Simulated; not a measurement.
**Si3SnO8: the cell at several levels of theory**

Cell and atoms of Si3SnO8 built on the rutile host prototype are relaxed in turn with PBE, r2SCAN and PBEsol. This is a trial cell built on a prototype, not taken from a measured structure, and it needn't be the compound's ground state.

Program: an electronic-structure code. PAW datasets, plane waves, zero pressure. These are computed values for a spin-unpolarised cell that may be hypothetical; none is a measurement.

**1. The structure to begin with**

This is the cell as the run starts from it, not yet at rest; its lengths are not the crystal's.

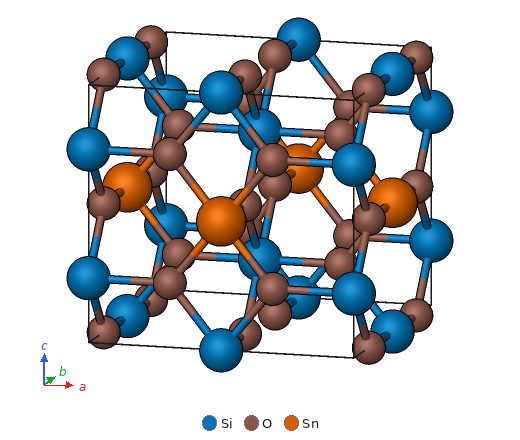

The cell seen slightly off an axis (silicon blue, oxygen brown, tin orange). The conventional cell is drawn.

Structure file:

```xyz
12
Lattice="3.1763 -3.1763 0.0000 3.1763 3.1763 0.0000 0.0000 0.0000 6.0476" Properties=species:S:1:pos:R:3 pbc="T T T"
Si    3.1763    0.0000    0.0000
Si    0.0000    0.0000    4.5357
O     1.2326    0.0000    0.0000
O     5.1200    0.0000    0.0000
O     3.1763   -1.2326    4.5357
O     3.1763    1.2326    4.5357
Sn    3.1763    0.0000    3.0238
Si    0.0000    0.0000    1.5119
O     1.2326    0.0000    3.0238
O     5.1200    0.0000    3.0238
O     3.1763   -1.2326    1.5119
O     3.1763    1.2326    1.5119
```

**2. Relaxation with PBE**

input.yaml

```yaml
crystal:
  lattice:
    - [3.17626986, -3.17626986, 0.0]
    - [3.17626986, 3.17626986, 0.0]
    - [0.0, 0.0, 6.04759502]
  atoms:
    - { symbol: Si, position: [0.5, 0.5, 0.0] }
    - { symbol: Si, position: [0.0, 0.0, 0.75] }
    - { symbol: O, position: [0.1940277, 0.1940277, 0.0] }
    - { symbol: O, position: [0.8059723, 0.8059723, 0.0] }
    - { symbol: O, position: [0.6940277, 0.3059723, 0.75] }
    - { symbol: O, position: [0.3059723, 0.6940277, 0.75] }
    - { symbol: Sn, position: [0.5, 0.5, 0.5] }
    - { symbol: Si, position: [0.0, 0.0, 0.25] }
    - { symbol: O, position: [0.1940277, 0.1940277, 0.5] }
    - { symbol: O, position: [0.8059723, 0.8059723, 0.5] }
    - { symbol: O, position: [0.6940277, 0.3059723, 0.25] }
    - { symbol: O, position: [0.3059723, 0.6940277, 0.25] }
kpoints:
  mp_grid: { grid: [6, 6, 4] }
hamiltonian:
  xc: pbe
scf:
  occupations: { method: fermi_dirac, width: 0.02 }
relax:
  f_tol: 0.005
  cell: {}
```

Log:

```text
Engine: dft, x86_64-unknown-linux-gnu
Pseudopotentials: kind: paw
Pseudopotential: Si, paw, valence charge 4, recommended cutoff 420 eV (normal), Si.paw
Pseudopotential: O, paw, valence charge 6, recommended cutoff 420 eV (normal), O.paw
Pseudopotential: Sn, paw, valence charge 14, recommended cutoff 420 eV (normal), Sn.paw
Functional definition: PBE
  parameter kappa = 0.804
  parameter beta = 0.06672455060314922
  exchange = pbe_x(kappa = kappa, mu = beta*pi^2/3)
  correlation = pbe_c(beta = beta)
Crystal: 12 atoms, lattice volume = 122.025 Å³
Basis set: ecut = 420 eV, 2413 PW (Γ), exchange–correlation on 64×64×90 points (8 copies of the dense FFT grid, shifted against one another)
Bands: 49, of which v1, the nominal top of the filled ones, is band 37 counted from 1 (36 counted from 0)
Symmetry: 8 space group operations
Space group: Cmmm (ITA 65), of the structure as read, at distance tolerance 5.0e-5 Å
k-points: 39 of 144
Non-local potential: Si, projectors of the file, l = 0: 2, l = 1: 2, l = 2: 2
Non-local potential: O, projectors of the file, l = 0: 2, l = 1: 2, l = 2: 1
Non-local potential: Sn, projectors of the file, l = 0: 2, l = 1: 2, l = 2: 2, l = 3: 2
PAW form: soft (Blöchl's): semilocal exchange-correlation on the pseudo side does not see the compensation charge
PAW one-centre angular grid: Si, 110 points (default); XC on 64 Gauss nodes
PAW one-centre angular grid: O, 110 points (default); XC on 64 Gauss nodes
PAW one-centre angular grid: Sn, 590 points (default); XC on 64 Gauss nodes
Initial density: superposition of atomic densities (neutral atoms: chi_scale 0, normalization atom), corrected by the library's trained network
Initial wavefunctions: pseudopotential atomic-orbital guess
Functional: x = pbe(κ = 0.804, μ = 0.2195149727645171), c = pbe(β = 0.06672455060314922)
SCF iter   1: F=—  HF=-12474.957321 eV  |F-HF|=—  |Δ(HF+E_count)|=         —  Δρ=2.20e-3  dr2=3.89e-3  ethr=1.77e-3  ⟨swp⟩=7.2  Hψ=8859  notcnv=0  defer=28
preconditioner: auto → Resta (q_TF=auto, 2.510 Å⁻¹)  ε∞=3.9  [insulator: Δε(μ)=1.701 eV  Ē_g=16.917 eV  σ=0.020 eV  W_gap=1.00  n_scr=36 (ndim 8)  ℏωp=28.9 eV  f_vac=0.000  D(μ)=0.00/eV (n_scr^D=0)  ε∞_Penn≈3.9]
SCF iter   2: F=—  HF=-12474.959510 eV  |F-HF|=—  |Δ(HF+E_count)|=   2.19e-3  Δρ=1.24e-3  dr2=8.93e-4  ethr=5.26e-6  ⟨swp⟩=2.5  Hψ=3858  notcnv=0  defer=300
SCF iter   3: F=—  HF=-12474.960242 eV  |F-HF|=—  |Δ(HF+E_count)|=   7.32e-4  Δρ=4.51e-4  dr2=2.51e-4  ethr=1.21e-6  ⟨swp⟩=2.0  Hψ=2556  notcnv=0  defer=300
SCF iter   4: F=—  HF=-12474.960311 eV  |F-HF|=—  |Δ(HF+E_count)|=   6.83e-5  Δρ=1.29e-4  dr2=1.69e-5  ethr=3.39e-7  ⟨swp⟩=2.0  Hψ=2459  notcnv=0  defer=300
SCF iter   5: F=—  HF=-12474.960423 eV  |F-HF|=—  |Δ(HF+E_count)|=   1.13e-4  Δρ=5.12e-5  dr2=2.42e-6  ethr=2.28e-8  ⟨swp⟩=2.0  Hψ=2962  notcnv=0  defer=300
SCF iter   6: F=—  HF=-12474.960425 eV  |F-HF|=—  |Δ(HF+E_count)|=   1.66e-6  Δρ=2.27e-5  dr2=5.23e-7  ethr=3.28e-9  ⟨swp⟩=2.0  Hψ=2671  notcnv=0  defer=300
SCF iter   7: F=-12474.960425 eV  HF=-12474.960425 eV  |F-HF|=3.77e-9  |Δ(HF+E_count)|=   4.03e-8  Δρ=8.76e-6  dr2=7.79e-8  ethr=1.35e-10  ⟨swp⟩=3.2  Hψ=7440  notcnv=0
SCF 1 converged in 7 iterations: F = -12474.960425 eV  dr2 = 7.79e-8
relax step   1: F+E_penalty+E_count = -12474.96042502 eV  Δ(F+E_penalty+E_count) = +0.000e0 eV  max|allowed force component| = 5.128e0 eV/Å  Δτ_max = 0.0000 Å  P = -16.940 GPa  Ω = 122.025 Å³  (7 SCF iters, dr2 threshold 1.00e-7 eV, accepted)
[... from here on, the SCF cycles and remarks between the steps are left out ...]
relax step   2: F+E_penalty+E_count = -12477.51004777 eV  Δ(F+E_penalty+E_count) = -2.550e0 eV  max|allowed force component| = 1.338e0 eV/Å  Δτ_max = 0.1192 Å  P = -14.945 GPa  Ω = 116.653 Å³  energy of the carried Pulay correction = +2.866e-2 eV  (7 SCF iters, dr2 threshold 1.20e-6 eV, accepted)
relax step   3: F+E_penalty+E_count = -12478.17158867 eV  Δ(F+E_penalty+E_count) = -6.615e-1 eV  max|allowed force component| = 6.436e-1 eV/Å  Δτ_max = 0.0825 Å  P = +6.103 GPa  Ω = 106.804 Å³  energy of the carried Pulay correction = +8.472e-2 eV  (7 SCF iters, dr2 threshold 1.20e-6 eV, accepted)
relax step   4: F+E_penalty+E_count = -12478.22996970 eV  Δ(F+E_penalty+E_count) = -5.838e-2 eV  max|allowed force component| = 2.804e-1 eV/Å  Δτ_max = 0.0189 Å  P = -0.381 GPa  Ω = 109.441 Å³  energy of the carried Pulay correction = +6.924e-2 eV  (6 SCF iters, dr2 threshold 1.20e-6 eV, accepted)
relax step   5: F+E_penalty+E_count = -12478.23710006 eV  Δ(F+E_penalty+E_count) = -7.130e-3 eV  max|allowed force component| = 8.075e-2 eV/Å  Δτ_max = 0.0078 Å  P = -0.170 GPa  Ω = 109.437 Å³  energy of the carried Pulay correction = +6.926e-2 eV  (5 SCF iters, dr2 threshold 1.20e-6 eV, accepted)
relax step   6: F+E_penalty+E_count = -12478.23811299 eV  Δ(F+E_penalty+E_count) = -1.013e-3 eV  max|allowed force component| = 5.000e-2 eV/Å  Δτ_max = 0.0048 Å  P = +0.042 GPa  Ω = 109.478 Å³  energy of the carried Pulay correction = +6.902e-2 eV  (4 SCF iters, dr2 threshold 1.20e-6 eV, accepted)
relax step   7: F+E_penalty+E_count = -12478.23803941 eV  Δ(F+E_penalty+E_count) = +7.358e-5 eV  max|allowed force component| = 3.298e-3 eV/Å  Δτ_max = 0.0013 Å  P = +0.002 GPa  Ω = 109.507 Å³  energy of the carried Pulay correction = +6.885e-2 eV  (4 SCF iters, dr2 threshold 1.56e-7 eV, accepted)
relax step   8: F+E_penalty+E_count = -12478.20053043 eV  Δ(F+E_penalty+E_count) = +3.751e-2 eV  max|allowed force component| = 5.245e-3 eV/Å  Δτ_max = 0.0000 Å  P = -0.653 GPa  Ω = 109.507 Å³  stress off target by 7.70e-1 GPa  SCF on the basis re-selected at this cell (its energy is not comparable with the rows above)  (7 SCF iters)
relax step   9: F+E_penalty+E_count = -12478.20305844 eV  Δ(F+E_penalty+E_count) = -2.528e-3 eV  max|allowed force component| = 2.638e-2 eV/Å  Δτ_max = 0.0012 Å  P = +0.164 GPa  Ω = 109.158 Å³  energy of the carried Pulay correction = +2.068e-3 eV  (4 SCF iters, dr2 threshold 1.20e-6 eV, accepted)
relax step  10: F+E_penalty+E_count = -12478.20278535 eV  Δ(F+E_penalty+E_count) = +2.731e-4 eV  max|allowed force component| = 2.956e-3 eV/Å  Δτ_max = 0.0009 Å  P = -0.000 GPa  Ω = 109.224 Å³  energy of the carried Pulay correction = +1.678e-3 eV  (4 SCF iters, dr2 threshold 1.09e-7 eV, accepted)
relax step  11: F+E_penalty+E_count = -12478.20095118 eV  Δ(F+E_penalty+E_count) = +1.834e-3 eV  max|allowed force component| = 2.746e-3 eV/Å  Δτ_max = 0.0000 Å  P = -0.018 GPa  Ω = 109.224 Å³  stress off target by 2.89e-2 GPa  SCF on the basis re-selected at this cell (its energy is not comparable with the rows above)  (5 SCF iters)
basis re-selected at this cell: Δ(F+E_penalty+E_count) = +1.834e-3 eV, ΔP = -0.018 GPa vs the last step (what re-selecting the basis moved, of the pressure what is left beyond the Pulay correction that the steps carried, after the strain that the cell walked since its last selection, with what the two solves' SCF thresholds leave and, on support functions, any second-order correction that the steps lacked; it is no measure of the basis error at this ecutwfc). This SCF's stress stands 2.89e-2 GPa from its target on what of the cell is left free (relax.cell.stress_tol is 5.00e-2 GPa) and its largest allowed force component is 2.75e-3 eV/Å (relax.f_tol is 5.00e-3 eV/Å): within both
SCF converged after 5 iterations
Free energy (F): -12478.200951 eV
Harris-Foulkes:  -12478.200951 eV  (|F-HF|=1.82e-12)
Internal energy: -12478.200951 eV  (E = F + TS)
E sigma→0 (E₀):  -12478.200951 eV
Fermi energy:    11.461486 eV
--- Per-component energies (eV) ---
  E_band       = 20.406097
  E_kinetic    = 1751.874347
  E_local      = -3366.646837  (includes V_loc(G=0)·N_el)
  E_nonlocal   = 419.418869
  E_hartree    = 1442.945229
  E_xc         = -1142.197417
  E_vxc        = -997.277722  (∫ρ·V_xc dr)
  E_paw        = -6956.039997  (= ΣΔE_a)
  E_vpaw       = -672.873400  (= ΣTr[D̂ρ^β])
  E_aug_tail   = 0.020234  (compensation charges beyond the density's cutoff)
  E_ewald      = -4627.575378
  E_smearing   = -0.000000  (= −TS)
  E_closure    = 0.000000  (closes the sum)
  Σ components = -12478.200951   (vs F -12478.200951, Δ=0.00e0)
--- Forces (eV/Å), atoms counted from 1 ---
  atom   1  Si    -0.00000000     0.00000000     0.00000000
  atom   2  Si     0.00000000     0.00000000    -0.00158066
  atom   3  O      0.00274580    -0.00000000    -0.00000000
  atom   4  O     -0.00274580     0.00000000     0.00000000
  atom   5  O      0.00000000     0.00197095     0.00220002
  atom   6  O     -0.00000000    -0.00197095     0.00220002
  atom   7  Sn    -0.00000000    -0.00000000     0.00000000
  atom   8  Si    -0.00000000    -0.00000000     0.00158066
  atom   9  O      0.00119285     0.00000000    -0.00000000
  atom  10  O     -0.00119285    -0.00000000     0.00000000
  atom  11  O      0.00000000     0.00197095    -0.00220002
  atom  12  O     -0.00000000    -0.00197095    -0.00220002
  max |Σ_I F_I| component: 1.30e-18 eV/Å
--- Stress (GPa, compression-positive) ---
       -0.028872      -0.000000       0.000000
       -0.000000      -0.008036      -0.000000
        0.000000      -0.000000      -0.018481
  P = ⅓ Tr σ = -0.0185 GPa (-0.185 kbar)
--- Band table (eV; the first three rows and the last of 39) ---
  k-point 0: bands = ["-11.7568", "-11.4982", "-11.2464", "-10.6467", "-10.6255", "-10.6129", "-9.3103", "-8.8292", "-8.8274", "-8.0303", "-7.6007", "-7.4657", "-7.2388", "-0.2025", "0.7331", "1.4702", "3.3054", "4.0439", "4.1927", "4.2068", "4.4025", "4.4614", "4.7224", "5.0179", "5.1623", "5.8479", "6.6138", "7.0398", "7.0786", "7.4875", "7.5499", "7.6347", "7.6381", "7.8444", "8.9867", "9.1984", "9.9130", "13.0099", "15.2953", "16.6728", "17.2060", "17.8571", "17.8853", "19.7530", "20.5471", "20.7357", "21.2746", "22.0241", "22.1060"]
[... 3 lines left out ...]
--- Relaxed structure (9 steps of the walk, 9 accepted, 2 SCFs on fresh bases) ---
  F+E_penalty+E_count = -12478.20095118 eV   max|allowed force component| = 2.746e-3 eV/Å   (the final SCF, on the basis selected at the relaxed cell)
  cell:  # Å, volume = 109.2244 Å³
    - [3.1453703997653393, -3.0478096748784766, 0.0]
    - [3.1453703997653393, 3.0478096748784766, 0.0]
    - [0.0, 0.0, 5.696787838338688]
  atoms:
    - { symbol: Si, position: [0.49999999999999994, 0.49999999999999994, 7.518481058708662e-19] }
    - { symbol: Si, position: [9.955880563674947e-21, 9.955880563674947e-21, 0.7614178335638344] }
    - { symbol: O, position: [0.19286682433879146, 0.19286682433879146, 7.518481058708662e-19] }
    - { symbol: O, position: [0.8071331756612083, 0.8071331756612083, 7.518481058708662e-19] }
    - { symbol: O, position: [0.7035100469399012, 0.2964899530600988, 0.7776694282319928] }
    - { symbol: O, position: [0.2964899530600988, 0.7035100469399012, 0.7776694282319928] }
    - { symbol: Sn, position: [0.49999999999999994, 0.49999999999999994, 0.5] }
    - { symbol: Si, position: [9.955880563674947e-21, 9.955880563674947e-21, 0.23858216643616556] }
    - { symbol: O, position: [0.17426293722735858, 0.17426293722735858, 0.5] }
    - { symbol: O, position: [0.825737062772641, 0.825737062772641, 0.5] }
    - { symbol: O, position: [0.7035100469399012, 0.2964899530600988, 0.22233057176800713] }
    - { symbol: O, position: [0.2964899530600988, 0.7035100469399012, 0.22233057176800708] }
```

Wall time 42 s (1 × NVIDIA H100 80GB HBM3 with 2 threads of AMD EPYC 7R13 (Zen 3), shared host); peak host memory 1.3 GiB.

The steps:

```csv
step,energy change (meV/atom),largest force (eV/Å),pressure (GPa),volume (Å³/atom)
1,0.0,5.1285,-16.94,10.169
2,-212.5,1.3380,-14.94,9.721
3,-267.6,0.6436,6.10,8.900
4,-272.5,0.2804,-0.38,9.120
5,-273.1,0.0807,-0.17,9.120
6,-273.1,0.0500,0.04,9.123
7,-273.1,0.0033,0.00,9.126
8,-270.0,0.0052,-0.65,9.126
9,-270.2,0.0264,0.16,9.096
10,-270.2,0.0030,0.00,9.102
11,-270.0,0.0027,-0.02,9.102
```

Steps 8, 11 solve the same cell on a plane-wave basis chosen anew, so the energy can jump there without a move.

The table lists every geometry solved, with passes on a fresh basis, whose energies don't compare exactly with the rows above.

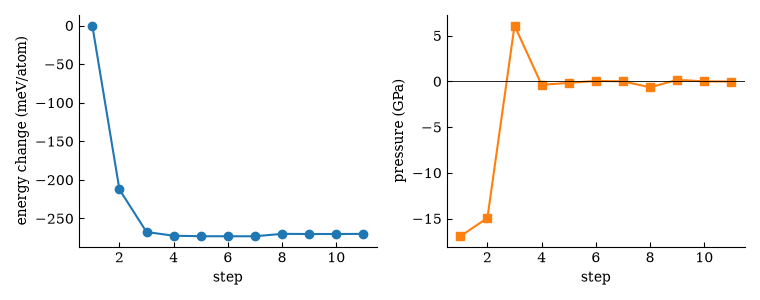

Energy (left) and pressure (right) by step.

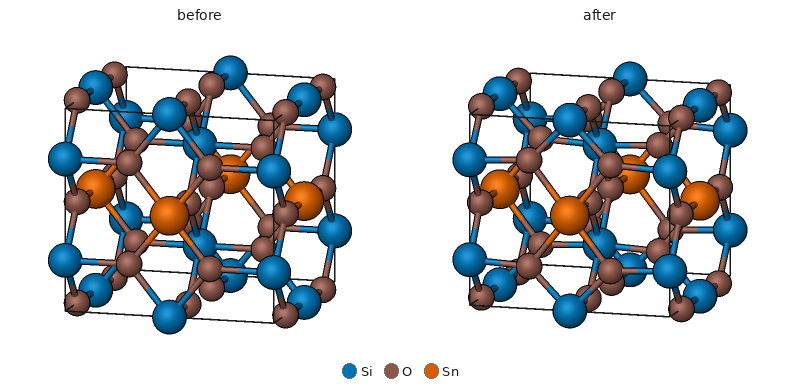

Before and after, at one scale.

```
                       before  after    change
                a (Å)   6.353  6.096   -4.04 %
                b (Å)   6.353  6.291   -0.97 %
                c (Å)   6.048  5.697   -5.80 %
     volume (Å³/atom)  10.169  9.102  -10.49 %
shortest distance (Å)   1.944  1.773   -8.79 %
          space group    Cmmm   Cmmm      same
```

(Part 1 of 3 ends here.)
